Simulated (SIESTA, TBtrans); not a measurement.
# 5 atomic layers of CdS(001), S-terminated, between Ag(100) leads (relaxed at zero bias, lead layers held): electron transport, first of a series, part 2 of 4

How does the conductance change along a series of junctions, the first being 5 atomic layers of CdS(001), S-terminated, between Ag(100) leads (relaxed at zero bias, lead layers held)? The current runs along the third cell vector; the first and last atoms are layers of the leads.

SIESTA 5.4.2 and TBtrans 5.4.2; PBE, numerical atomic orbitals (DZP), PseudoDojo norm-conserving files converted to PSML; Green functions with half-infinite leads (the session's first sound run).

So far. Step 2 (Relaxation with the leads held): The path lists 4 of the run's 5 geometries; the energy of the last one is missing from the table. From the first geometry to the last the energy changes by -0.259 eV.

### 3. The electrode

This step: PBE, numerical atomic orbitals (DZP), PseudoDojo norm-conserving files converted to PSML; periodic bulk run (SIESTA 5.4.2).

System of this step: principal layer of the lead. The cell holds 8 atoms: 8 Ag. Cell: a = 4.150 Å, b = 4.150 Å, c = 8.300 Å, α = 90.0°, β = 90.0°, γ = 90.0°. The structure's axis is c.

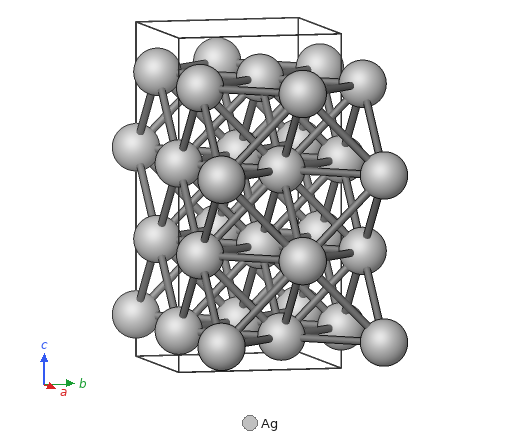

The cell of this step (silver light grey). 2×1×1 cells are drawn. Some periodic images of atoms are drawn too.

First the electrode alone: a periodic run of one principal layer, saved for the self-energies. Its Fermi level is the reference for all that follows.

ELEC.fdf

```
SystemLabel ELEC
NumberOfAtoms 8
NumberOfSpecies 3
%block ChemicalSpeciesLabel
  1 47 Ag
  2 16 S
  3 48 Cd
%endblock ChemicalSpeciesLabel
LatticeConstant 1.0 Ang
%block LatticeVectors
  4.150000 0.000000 0.000000
  0.000000 4.150000 0.000000
  0.000000 0.000000 8.300000
%endblock LatticeVectors
AtomicCoordinatesFormat Ang
%block AtomicCoordinatesAndAtomicSpecies
  0.000000 0.000000 1.037500 1
  2.075000 2.075000 1.037500 1
  2.075000 0.000000 3.112500 1
  0.000000 2.075000 3.112500 1
  0.000000 0.000000 5.187500 1
  2.075000 2.075000 5.187500 1
  2.075000 0.000000 7.262500 1
  0.000000 2.075000 7.262500 1
%endblock AtomicCoordinatesAndAtomicSpecies
XC.Functional GGA
XC.Authors PBE
PAO.BasisSize DZP
PAO.EnergyShift 0.01 Ry
PAO.SplitNorm 0.15
Mesh.Cutoff 300 Ry
ElectronicTemperature 300 K
Spin non-polarized
MaxSCFIterations 200
SCF.MustConverge true
SCF.DM.Tolerance 0.0001
SCF.H.Tolerance 0.001 eV
SCF.Mixer.Method Pulay
SCF.Mixer.Weight 0.05
SCF.Mixer.History 10
WriteMullikenPop 1
%block kgrid.MonkhorstPack
  6 0 0 0.0
  0 6 0 0.0
  0 0 12 0.0
%endblock kgrid.MonkhorstPack
Diag.ParallelOverK true
TS.HS.Save true
TS.DE.Save true
```

On the command line:

```
$ OMP_NUM_THREADS=1 mpirun -n 4 siesta ELEC.fdf > s0.lead.out
```

What it wrote:

```text
[set-up: chosen lines alone; mixer, timer, moment and ruler lines and repeats of a warning are left out throughout]
                           *  WELCOME TO SIESTA  *
reinit: Reading from file ELEC.fdf
reinit: System Label: ELEC
Semicore shell(s) with  8 electrons included in the valence for Ag
Semicore shell(s) with  8 electrons included in the valence for Cd
%block PAO.Basis                 # Define Basis set
# WARNING: This information might be incomplete!
Ag                    5                    # Species label, number of l-shells
 n=4   0   1                         # n, l, Nzeta
   2.481
   1.000
 n=5   0   2                         # n, l, Nzeta
   6.899      5.057
   1.000      1.000
 n=4   1   1                         # n, l, Nzeta
   2.799
   1.000
 n=5   1   1                         # n, l, Nzeta
   6.899
   1.000
 n=4   2   2                         # n, l, Nzeta
   4.369      2.859
   1.000      1.000
S                     2                    # Species label, number of l-shells
 n=3   0   2                         # n, l, Nzeta
   4.449      3.085
   1.000      1.000
 n=3   1   2 P   1                   # n, l, Nzeta, Polarization, NzetaPol
   5.501      3.851
   1.000      1.000
Cd                    5                    # Species label, number of l-shells
 n=4   0   1                         # n, l, Nzeta
   2.393
   1.000
 n=5   0   2                         # n, l, Nzeta
   6.588      4.810
   1.000      1.000
 n=4   1   1                         # n, l, Nzeta
   2.689
   1.000
 n=5   1   1                         # n, l, Nzeta
   6.588
   1.000
 n=4   2   2                         # n, l, Nzeta
   3.960      2.575
   1.000      1.000
%endblock PAO.Basis
siesta: System type = bulk
initatomlists: Number of atoms, orbitals, and projectors:      8   152   144
redata: Spin configuration                          = none
redata: Mesh Cutoff                                 =   300.0000 Ry
redata: Max. number of SCF Iter                     =      200
Total number of electrons:   152.000000
siesta: k-grid: Number of k-points = 240
Attempting to read DM from file... Failed...
InitMesh: MESH = 48 x 48 x 90 = 207360
InitMesh: Mesh cutoff (required, used) =   300.000   324.961 Ry
[...]
iscf     Eharris(eV)        E_KS(eV)     FreeEng(eV)     dDmax    Ef(eV) dHmax(eV)
   scf:    1   -33626.765967   -33702.367966   -33702.377704  1.337438 -0.231572 13.179161
   scf:    2   -33720.193649   -33711.501987   -33711.512047  0.179377 -0.526206 11.363731
   scf:    3   -33748.043763   -33737.054961   -33737.061456  0.850529 -1.933627  0.555335
   scf:    4   -33736.408121   -33736.864621   -33736.870431  0.087527 -2.103785  1.002022
   scf:    5   -33737.217442   -33737.090571   -33737.097038  0.108393 -2.141066  0.178286
   scf:    6   -33737.091819   -33737.094392   -33737.100809  0.011917 -2.100508  0.074583
   scf:    7   -33737.095800   -33737.095523   -33737.101974  0.007305 -2.106330  0.007786
mix: Pulay -- inversion failed, > SVD [rank/size] 3 / 6
   scf:    8   -33737.095525   -33737.095524   -33737.101975  0.000057 -2.106058  0.007202
   scf:    9   -33737.095533   -33737.095528   -33737.101979  0.000145 -2.106015  0.005878
   scf:   10   -33737.095534   -33737.095531   -33737.101982  0.000119 -2.105980  0.004802
   scf:   11   -33737.095536   -33737.095534   -33737.101984  0.000097 -2.105953  0.003923
   scf:   12   -33737.095537   -33737.095535   -33737.101985  0.000100 -2.105977  0.003268
   scf:   13   -33737.095541   -33737.095539   -33737.101987  0.000335 -2.105829  0.000022
   scf:   14   -33737.095539   -33737.095539   -33737.101987  0.000000 -2.105829  0.000021
SCF Convergence by DM+H criterion
max |DM_out - DM_in|         :     0.0000002941
max |H_out - H_in|      (eV) :     0.0000211428
SCF cycle converged after 14 iterations
[...]
siesta: E_KS(eV) =           -33737.0955
[...]
Max    0.000479    constrained
[...]
siesta: Final energy (eV):
siesta:  Band Struct. =   -4818.943454
siesta:       Kinetic =   11528.622797
siesta:       Hartree =    7948.866836
siesta:         Edftu =       0.000000
siesta:       Eso     =       0.000000
siesta:    Ext. field =       0.000000
siesta:         Exch. =   -4763.548441
siesta:         Corr. =    -275.729129
siesta:     Bulk bias =       0.000000
siesta:   Exch.-corr. =   -5039.277570
siesta:  Ion-electron =  -28027.602796
siesta:       Ion-ion =  -20147.704806
siesta:       Ekinion =       0.000000
siesta: D3 dispersion =       0.000000
siesta:         Total =  -33737.095539
siesta:         Fermi =      -2.105829
[...]
WARNING: BASIS_ENTHALPY and BASIS_HARRIS_ENTHALPY files are deprecated. They will be removed in future releases.
[...]
Mulliken Atomic Populations:
Atom #   charge [q] valence [e]  Species
     1    -0.000000   19.000000  Ag
     2     0.000000   19.000000  Ag
     3    -0.000000   19.000000  Ag
     4     0.000000   19.000000  Ag
     5    -0.000000   19.000000  Ag
     6     0.000000   19.000000  Ag
     7    -0.000000   19.000000  Ag
     8     0.000000   19.000000  Ag
--------------------
 Total     0.000000
[...]
Job completed
Job completed
```

It took 22 s on 4 MPI ranks of Intel Xeon Gold 6455B (Sapphire Rapids), shared host; peak memory 0.85 GiB.

This step gave:

```
free energy                                    : -33737.1020 eV
Fermi energy                                   : -2.106 eV
orbitals                                       : 152
largest coupling past the next principal layer : 0 eV
```

SIESTA lists orbital radii in bohr. The longest on the lead's atoms, 6.90 bohr, is 3.65 Å, so two such orbitals overlap up to 7.30 Å; the nearest atoms of layers two apart are 10.58 Å apart. The projectors of the pseudopotentials let the Hamiltonian reach a little farther than the overlap.

The open system couples each principal layer to its neighbours alone. The stored Hamiltonian has no element past the next layer.

### 4. The junction at zero bias, 31 atoms, case layers 5

This step: PBE, numerical atomic orbitals (DZP), PseudoDojo norm-conserving files converted to PSML; periodic run of the junction (SIESTA 5.4.2).

System of this step: 5 atomic layers of CdS(001), S-terminated, between Ag(100) leads as built, then relaxed. The cell holds 31 atoms: 26 Ag, 3 S and 2 Cd. Its edges and angles: a = 4.150 Å, b = 4.150 Å, c = 33.970 Å, α = 90.0°, β = 90.0°, γ = 90.0°. Regions: left electrode layer, 8 atoms (8 Ag); scattering region, 15 atoms (10 Ag, 3 S and 2 Cd); right electrode layer, 8 atoms (8 Ag). The structure's axis is c.

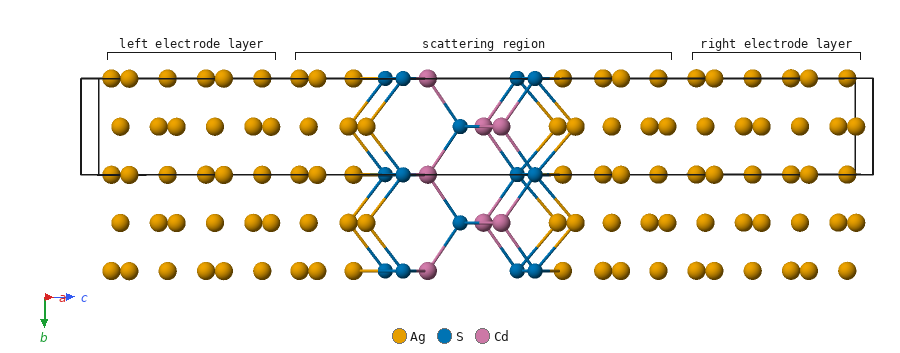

The cell of this step (silver orange, sulfur blue, cadmium pink). 1×2×1 cells are drawn. Some periodic images of atoms are drawn too.

The junction runs as a periodic cell, and its Hamiltonian is saved for the transmission.

DEV.fdf

```
SystemLabel DEV
NumberOfAtoms 31
NumberOfSpecies 3
%block ChemicalSpeciesLabel
  1 47 Ag
  2 16 S
  3 48 Cd
%endblock ChemicalSpeciesLabel
LatticeConstant 1.0 Ang
%block LatticeVectors
  4.150000 0.000000 0.000000
  0.000000 4.150000 0.000000
  0.000000 0.000000 33.970360
%endblock LatticeVectors
AtomicCoordinatesFormat Ang
%block AtomicCoordinatesAndAtomicSpecies
  0.000000 0.000000 1.037500 1
  2.075000 2.075000 1.037500 1
  2.075000 0.000000 3.112500 1
  0.000000 2.075000 3.112500 1
  0.000000 0.000000 5.187500 1
  2.075000 2.075000 5.187500 1
  2.075000 0.000000 7.262500 1
  0.000000 2.075000 7.262500 1
  -0.000000 -0.000000 9.286349 1
  2.075000 2.075000 9.300176 1
  2.075000 0.000000 11.270315 1
  0.000000 2.075000 11.441017 1
  -0.000000 0.000000 13.052610 2
  2.075000 0.000000 14.529160 3
  2.075000 2.075000 15.948256 2
  0.000000 2.075000 17.363878 3
  0.000000 0.000000 18.842721 2
  2.075000 -0.000000 20.453989 1
  0.000000 2.075000 20.622319 1
  0.000000 0.000000 22.611972 1
  2.075000 2.075000 22.598406 1
  2.075000 0.000000 24.646539 1
  0.000000 2.075000 24.647233 1
  0.000000 0.000000 26.707860 1
  2.075000 2.075000 26.707860 1
  2.075000 0.000000 28.782860 1
  0.000000 2.075000 28.782860 1
  0.000000 0.000000 30.857860 1
  2.075000 2.075000 30.857860 1
  2.075000 0.000000 32.932860 1
  0.000000 2.075000 32.932860 1
%endblock AtomicCoordinatesAndAtomicSpecies
XC.Functional GGA
XC.Authors PBE
PAO.BasisSize DZP
PAO.EnergyShift 0.01 Ry
PAO.SplitNorm 0.15
Mesh.Cutoff 300 Ry
ElectronicTemperature 300 K
Spin non-polarized
MaxSCFIterations 200
SCF.MustConverge true
SCF.DM.Tolerance 0.0001
SCF.H.Tolerance 0.001 eV
SCF.Mixer.Method Pulay
SCF.Mixer.Weight 0.05
SCF.Mixer.History 10
WriteMullikenPop 1
%block kgrid.MonkhorstPack
  6 0 0 0.0
  0 6 0 0.0
  0 0 2 0.0
%endblock kgrid.MonkhorstPack
%block TS.Elecs
  Left
  Right
%endblock TS.Elecs
%block TS.Elec.Left
  HS ELEC.TSHS
  DM-init bulk
  chemical-potential Left
  semi-inf-direction -A3
  electrode-position 1
  bulk true
  Eta 0.0001 eV
  Out-of-core true
  tbt.Out-of-core false
%endblock TS.Elec.Left
%block TS.Elec.Right
  HS ELEC.TSHS
  DM-init bulk
  chemical-potential Right
  semi-inf-direction +A3
  electrode-position end -1
  bulk true
  Eta 0.0001 eV
  Out-of-core true
  tbt.Out-of-core false
%endblock TS.Elec.Right
%block TS.ChemPots
  Left
  Right
%endblock TS.ChemPots
%block TS.ChemPot.Left
  mu V/2
  contour.eq
    begin
      C-Left
      T-Left
    end
%endblock TS.ChemPot.Left
%block TS.Contour.C-Left
  part circle
  from -130.0 eV + V/2 to -10 kT + V/2
  points 40
  method g-legendre
%endblock TS.Contour.C-Left
%block TS.Contour.T-Left
  part tail
  from prev to inf
  points 10
  method g-fermi
%endblock TS.Contour.T-Left
%block TS.ChemPot.Right
  mu -V/2
  contour.eq
    begin
      C-Right
      T-Right
    end
%endblock TS.ChemPot.Right
%block TS.Contour.C-Right
  part circle
  from -130.0 eV - V/2 to -10 kT - V/2
  points 40
  method g-legendre
%endblock TS.Contour.C-Right
%block TS.Contour.T-Right
  part tail
  from prev to inf
  points 10
  method g-fermi
%endblock TS.Contour.T-Right
TS.Elecs.Neglect.Principal true
TS.Contours.Eq.Pole 2.5 eV
%block TS.Contours.nEq
  neq
%endblock TS.Contours.nEq
%block TS.Contour.nEq.neq
  part line
  from -|V|/2 - 5 kT to |V|/2 + 5 kT
  delta 0.02 eV
  method mid-rule
%endblock TS.Contour.nEq.neq
Diag.ParallelOverK true
SaveElectrostaticPotential true
DM.UseSaveDM true
SolutionMethod diagon
TS.HS.Save true
```

On the command line:

```
$ OMP_NUM_THREADS=1 mpirun -n 4 siesta DEV.fdf > s0.scf0.out
```

What it wrote:

```text
[set-up: chosen lines alone; mixer, timer, moment and ruler lines and repeats of a warning are left out throughout]
                           *  WELCOME TO SIESTA  *
reinit: Reading from file DEV.fdf
reinit: System Label: DEV
Semicore shell(s) with  8 electrons included in the valence for Ag
Semicore shell(s) with  8 electrons included in the valence for Cd
# WARNING: This information might be incomplete!
siesta: System type = bulk
initatomlists: Number of atoms, orbitals, and projectors:     31   571   558
redata: Spin configuration                          = none
redata: Mesh Cutoff                                 =   300.0000 Ry
redata: Max. number of SCF Iter                     =      200
Total number of electrons:   552.000000
siesta: k-grid: Number of k-points = 46
Attempting to read DM from file... Failed...
InitMesh: MESH = 48 x 48 x 360 = 829440
InitMesh: Mesh cutoff (required, used) =   300.000   310.389 Ry
[...]
iscf     Eharris(eV)        E_KS(eV)     FreeEng(eV)     dDmax    Ef(eV) dHmax(eV)
   scf:    1  -119504.067383  -119900.190106  -119900.213795  1.541759 -0.448112 53.547149
   scf:    2  -118410.332579  -119535.301061  -119535.335183  0.629897 -0.955050126.281706
   scf:    3  -119918.118707  -119997.841145  -119997.866116  0.481947 -0.934394 26.061976
   scf:    4  -120058.720791  -120031.324494  -120031.340474  0.204711 -1.270526 16.968212
   scf:    5  -120040.432260  -120039.506920  -120039.520333  0.080122 -1.393436 18.848622
   scf:    6  -120103.076805  -120077.936956  -120077.950855  0.370546 -1.958449 10.038170
   scf:    7  -120088.040209  -120085.603520  -120085.617475  0.248392 -2.262484  5.892656
   scf:    8  -120086.577671  -120086.206493  -120086.220511  0.020786 -2.245858  2.447060
   scf:    9  -120085.814184  -120086.277923  -120086.291605  0.031777 -2.211325  2.679814
   scf:   10  -120086.468809  -120086.397586  -120086.411429  0.008262 -2.236571  1.282942
   scf:   11  -120086.249275  -120086.380650  -120086.395321  0.018140 -2.285681  0.756183
   scf:   12  -120086.468596  -120086.434164  -120086.448459  0.015994 -2.283243  0.557039
   scf:   13  -120086.430591  -120086.443746  -120086.457646  0.015962 -2.284162  0.480026
   scf:   14  -120086.446337  -120086.448053  -120086.461953  0.007031 -2.301200  0.262562
   scf:   15  -120086.452249  -120086.450905  -120086.464863  0.003062 -2.310728  0.078451
   scf:   16  -120086.451122  -120086.451095  -120086.465055  0.000476 -2.312382  0.028298
   scf:   17  -120086.451258  -120086.451182  -120086.465131  0.000988 -2.313637  0.032012
   scf:   18  -120086.451353  -120086.451276  -120086.465207  0.001257 -2.315803  0.016118
   scf:   19  -120086.451307  -120086.451292  -120086.465220  0.000352 -2.316598  0.008224
   scf:   20  -120086.451319  -120086.451307  -120086.465229  0.000412 -2.317360  0.003762
   scf:   21  -120086.451313  -120086.451310  -120086.465231  0.000254 -2.317887  0.002584
   scf:   22  -120086.451311  -120086.451311  -120086.465231  0.000057 -2.317940  0.001694
   scf:   23  -120086.451311  -120086.451311  -120086.465231  0.000026 -2.318001  0.001275
   scf:   24  -120086.451312  -120086.451311  -120086.465232  0.000036 -2.318026  0.000832
SCF Convergence by DM+H criterion
max |DM_out - DM_in|         :     0.0000359574
max |H_out - H_in|      (eV) :     0.0008317445
SCF cycle converged after 24 iterations
[...]
siesta: E_KS(eV) =          -120086.4513
[...]
Max    0.126732    constrained
[...]
siesta: Final energy (eV):
siesta:  Band Struct. =  -17380.761579
siesta:       Kinetic =   41156.041947
siesta:       Hartree =   76921.322127
siesta:         Edftu =       0.000000
siesta:       Eso     =       0.000000
siesta:    Ext. field =       0.000000
siesta:         Exch. =  -16969.056752
siesta:         Corr. =    -990.385515
siesta:     Bulk bias =       0.000000
siesta:   Exch.-corr. =  -17959.442267
siesta:  Ion-electron = -197270.846019
siesta:       Ion-ion =  -22933.527099
siesta:       Ekinion =       0.000000
siesta: D3 dispersion =       0.000000
siesta:         Total = -120086.451311
siesta:         Fermi =      -2.318026
siesta: Atomic forces (eV/Ang):
siesta:      1    0.000000   -0.000000    0.047058
siesta:      2    0.000000    0.000000    0.033190
siesta:      3    0.000000   -0.000000   -0.026636
siesta:      4   -0.000000    0.000000   -0.021720
siesta:      5   -0.000000    0.000000    0.040849
siesta:      6    0.000000    0.000000   -0.016667
siesta:      7   -0.000000    0.000000   -0.120071
siesta:      8   -0.000000    0.000000   -0.126732
siesta:      9    0.000000   -0.000000    0.082315
siesta:     10   -0.000000   -0.000000    0.007614
siesta:     11    0.000000   -0.000000   -0.023700
siesta:     12    0.000000    0.000000    0.063801
siesta:     13    0.000000   -0.000000   -0.110800
siesta:     14   -0.000000    0.000000   -0.036013
siesta:     15   -0.000000   -0.000000   -0.011132
siesta:     16    0.000000    0.000000    0.051211
siesta:     17    0.000000   -0.000000    0.107892
siesta:     18   -0.000000    0.000000   -0.054949
siesta:     19    0.000000    0.000000    0.040070
siesta:     20    0.000000    0.000000   -0.068990
siesta:     21   -0.000000    0.000000    0.000768
siesta:     22   -0.000000   -0.000000    0.076140
siesta:     23    0.000000   -0.000000    0.066765
siesta:     24   -0.000000   -0.000000   -0.008656
siesta:     25   -0.000000    0.000000    0.049331
siesta:     26    0.000000    0.000000    0.025434
siesta:     27    0.000000   -0.000000    0.030153
siesta:     28    0.000000   -0.000000   -0.046720
siesta:     29    0.000000    0.000000   -0.032837
siesta:     30    0.000000   -0.000000    0.001617
siesta:     31   -0.000000    0.000000   -0.003767
siesta: ----------------------------------------
siesta:    Tot    0.000000   -0.000000    0.014820
[...]
WARNING: BASIS_ENTHALPY and BASIS_HARRIS_ENTHALPY files are deprecated. They will be removed in future releases.
[...]
Mulliken Atomic Populations:
Atom #   charge [q] valence [e]  Species
     1    -0.001392   19.001392  Ag
     2     0.000811   18.999189  Ag
     3    -0.000919   19.000919  Ag
     4    -0.000619   19.000619  Ag
     5     0.002980   18.997020  Ag
     6     0.004119   18.995881  Ag
     7    -0.000758   19.000758  Ag
     8    -0.006349   19.006349  Ag
     9    -0.050154   19.050154  Ag
    10    -0.051891   19.051891  Ag
    11    -0.015316   19.015316  Ag
    12     0.075627   18.924373  Ag
    13    -0.156634    6.156634  S
    14     0.335094   19.664906  Cd
    15    -0.270523    6.270523  S
    16     0.335361   19.664639  Cd
    17    -0.156815    6.156815  S
    18     0.074651   18.925349  Ag
    19    -0.015839   19.015839  Ag
    20    -0.047961   19.047961  Ag
    21    -0.049889   19.049889  Ag
    22    -0.006977   19.006977  Ag
    23    -0.001321   19.001321  Ag
    24     0.001602   18.998398  Ag
    25     0.002719   18.997281  Ag
    26     0.000135   18.999865  Ag
    27    -0.000126   19.000126  Ag
    28    -0.001366   19.001366  Ag
    29     0.000854   18.999146  Ag
    30     0.000449   18.999551  Ag
    31     0.000447   18.999553  Ag
--------------------
 Total    -0.000000
[...]
Job completed
Job completed
```

Elapsed: 2.9 min, on 4 MPI ranks; peak memory 1.3 GiB.

Numbers from this step:

```
free energy  : -120086.4652 eV
Fermi energy : -2.318 eV
orbitals     : 571
lead step    : -0.02251 eV
```

This run is periodic; the leads' self-energies come in only at the next step. Counted from each run's Fermi level, the end layer's on-site energies lie 0.023 eV from those of the bulk electrode, a small step on average.

[end of part 2 of 4]

[Logs are printed without paths, hosts, clocks, repeated set-up lines and the standing remarks that a program may print on its own settings, such as how far it seeks lower states.]

[Hosts, paths, dates, database ids (printed as entryN), source tags and the programs' standing remarks are cut or masked in the printed files.]

[The hand estimate by Mott's formula is printed only where it lies within 25 % of the full integral.]
